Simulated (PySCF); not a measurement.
Run report: Hg²⁺, atomic calculation

Hg²⁺, configuration 1s2 2s2 2p6 3s2 3p6 3d10 4s2 4p6 4d10 4f14 5s2 5p6 5d9 6p1, multiplicity 3. Computed at this level: unrestricted LDA, ANO-RCC-VTZP, spin-free X2C-1e, Gaussian nucleus (PySCF).

**Input**
```python
from pyscf import gto, scf, dft, mp, cc
import basis_set_exchange as bse
mol = gto.M(atom="Hg 0 0 0", charge=2, spin=2, symmetry="D2h",
            basis=gto.basis.parse(bse.get_basis("ANO-RCC-VTZP", elements=["Hg"], fmt="nwchem")),
            nucmod="G")
mf = dft.UKS(mol, xc="LDA,VWN").sfx2c1e()
mf.irrep_nelec = {'Ag': (11, 10), 'B1g': (3, 3), 'B2g': (3, 3), 'B3g': (3, 3), 'Au': (1, 1), 'B1u': (7, 6), 'B2u': (6, 6), 'B3u': (6, 6)}
mf.kernel()
```

The script is an equivalent of what the driver set up; the driver started from orbitals of its own, so the log can be shorter than this script's would be, and it computed the properties (radii, ⟨L²⟩, response) afterwards. It held the occupations shell by shell, which the script's counts by irreducible representation don't always enforce.

**Output (extracts)**
```
damping factor = 0
level_shift factor = 0
DIIS = <class 'pyscf.scf.diis.CDIIS'>
diis_start_cycle = 1
diis_space = 10
diis_damp = 0
SCF conv_tol = 1e-09
SCF conv_tol_grad = None
number electrons alpha = 40  beta = 38
XC functionals = LDA,VWN
    P. A. M. Dirac.,  Math. Proc. Cambridge Philos. Soc. 26, 376 (1930)
    F. Bloch.,  Z. Phys. 57, 545 (1929)
    S. H. Vosko, L. Wilk, and M. Nusair.,  Can. J. Phys. 58, 1200 (1980)
cycle= 1 E= -19611.4961031289  delta_E= -0.024  |g|= 0.246  |ddm|= 0.169
cycle= 2 E= -19611.4952271695  delta_E= 0.000876  |g|= 0.239  |ddm|= 0.0838
cycle= 3 E= -19611.5011880649  delta_E= -0.00596  |g|= 0.0182  |ddm|= 0.0527
cycle= 4 E= -19611.5012534038  delta_E= -6.53e-05  |g|= 0.000669  |ddm|= 0.00699
cycle= 5 E= -19611.5012535477  delta_E= -1.44e-07  |g|= 5.66e-05  |ddm|= 0.000392
cycle= 6 E= -19611.5012535483  delta_E= -6.18e-10  |g|= 4.85e-06  |ddm|= 2.29e-05
converged SCF energy = -19611.5012535483  <S^2> = 2.0002758  2S+1 = 3.0001838
```

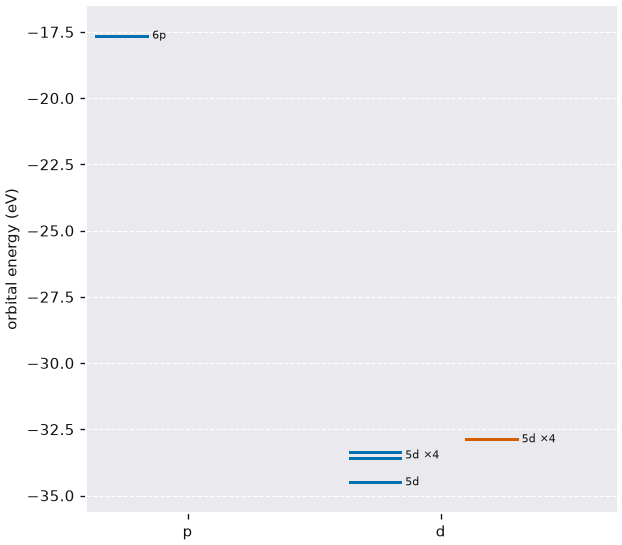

Fig. 1: Orbital energies of the mean field, from the top down to −34.5 eV, by angular momentum, α spin at the left of each column and β at the right; ×n counts the orbitals under one label. Empty levels that the record names by l alone aren't drawn. The highest filled orbital is 6p α at −17.6 eV, the lowest empty one d β at −32.7 eV.

**Summary**

- outcome: converged
- total energy: −19611.5013 hartree
- ⟨S²⟩: 2.000
- ⟨L²⟩: 8.01
- SCF iterations: 6
- hardware: 1 CPU thread, shared host
- CPU time: 1.1 s (integrals apart)

**Notes**

The driver held the occupations shell by shell, and empty s levels lie below the filled 6p. This is not the ground configuration of the species. ⟨L²⟩ departs from that of the intended term, so the determinant mixes terms.
